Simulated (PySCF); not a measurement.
# GeH7NSi (SMILES [NH2][GeH2][SiH3]): what the fields show

Input file:

```
{"job": {"kind": "uv", "xc": "PBE0", "basis": "def2-SVPD", "nstates": 5, "ntriplets": 0}, "charge": 0, "multiplicity": 1}
N      1.597300     0.700900     0.670900
Ge     0.416700    -0.457000     0.105000
Si    -1.875400     0.149300     0.468300
H      2.515800     0.360000     0.487500
H      1.589400     1.735800     0.725300
H      0.817600    -0.816400    -1.276100
H      0.921100    -1.747900     0.738600
H     -2.657000    -0.969000     0.909500
H     -2.352800     0.892600    -0.742700
H     -2.121600     1.038200     1.577400
```

Run with:

```sh
OMP_NUM_THREADS=1 python probes_run.py task.json out
```

Geometry: GFN2-xTB, MD frame at 250 fs, 300 K.

Theory: PBE0/def2-SVPD, SCF density, gas phase (PySCF 2.14.0).

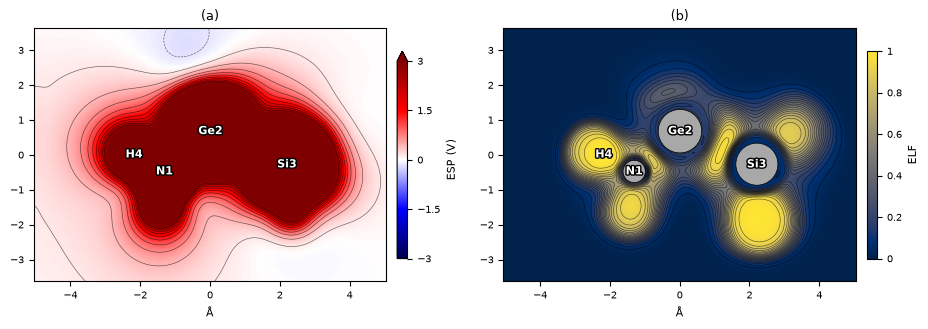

Figure 1. (a) electrostatic potential; (b) electron localisation function on the plane of atoms Ge2, N1 and H4. Grey discs cover the atomic cores in the ELF map.

Q: Describe what can be read from this map.

A:
- The section cuts through N, Ge, Si and H sites.
- Ge–N (1.75 Å): the ELF peaks at about 0.85 in the valence shell of N, 0.6 Å from its nucleus, and is about 0.45 at the midpoint.
- Si–Ge (2.40 Å): the ELF peaks at about 0.95 between the atoms; localised, covalent bonding.
- N–H (1.00 Å): the ELF climbs to about 1 towards the hydrogen, as it does in any bond to H (a covalent bond by its length).
- The potential has no marked negative region in this plane.

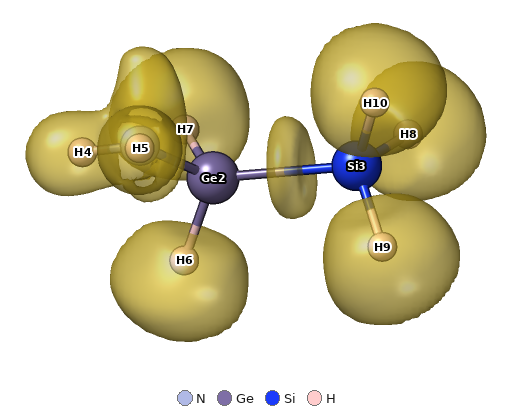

Figure 2. Isosurface of the ELF at 0.8 (yellow), seen from one side. Only the valence region is drawn (cores and ρ < 0.01 e/Å³ removed).

Q: Where are the electrons localised?

A: At this value the surface marks out one region between bonded Ge–Si atoms (shared pairs), five regions around hydrogen nuclei and one joined region spread over several atoms (H, N), in which their bonds and any lone pairs are merged.

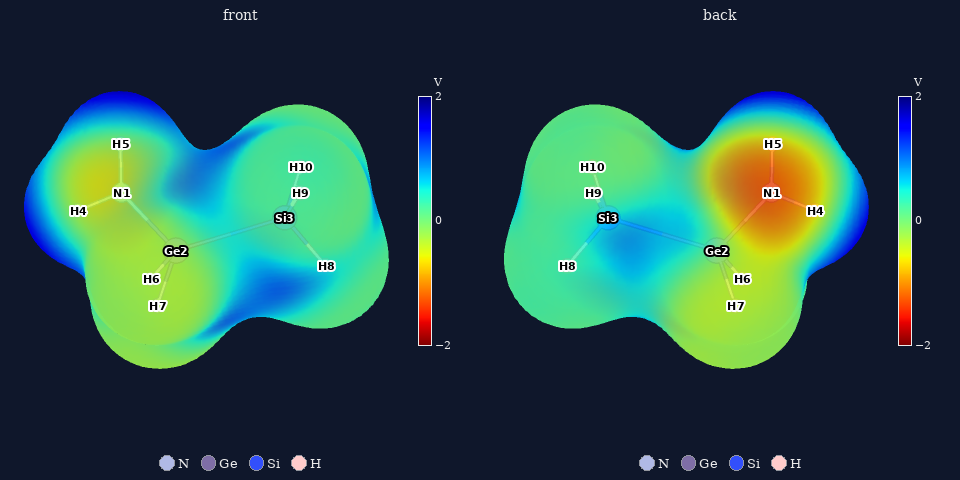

Figure 3. The electrostatic potential painted on the density surface at 0.002 e/bohr³, seen from the front and from behind; red is negative and blue positive.

Q: Describe the electrostatic potential map.

A: The most negative region (about −1.3 V, or −30 kcal/mol for a unit charge) lies over N1, the most positive (about +1.6 V, or +37 kcal/mol for a unit charge) over H5. N1 is the likeliest acceptor of a hydrogen bond.

Q: What dipole moment does the calculation give?

A: Its dipole moment is 0.88 D.

The TDDFT PBE0/def2-SVPD run behind this (10 atoms in its input) needed 38 s (wall time) on one thread of Intel Xeon at 2.5 GHz, with a peak memory of 0.67 GiB. The host was shared with other jobs, which can slow a run.
